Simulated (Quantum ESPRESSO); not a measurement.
# Band gap under strain: 1T-GeS₂ monolayer

Runs of 1T-GeS₂ monolayer, by PBE in Quantum ESPRESSO; each point is a run of its own.

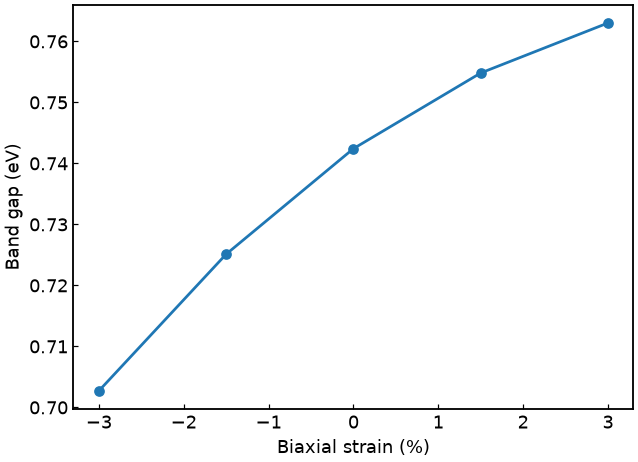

The gap is 0.74 eV in the starting cell, from which the strain counts, 0.70 eV at −3 % and 0.76 eV at +3 %. The gaps are taken between the mesh's k-points, so a finer mesh can make them a little smaller.

Unless a measurement is named, the values are calculated.

The run (Quantum ESPRESSO, whole script of 5 runs, PBE, GeS2, k-mesh 12×12×1, cutoff 40 Ry) took 2.4 min on 2 MPI ranks of Intel Xeon 6975P-C (Granite Rapids), shared host.

[This study's Quantum ESPRESSO runs used version 7.5.]
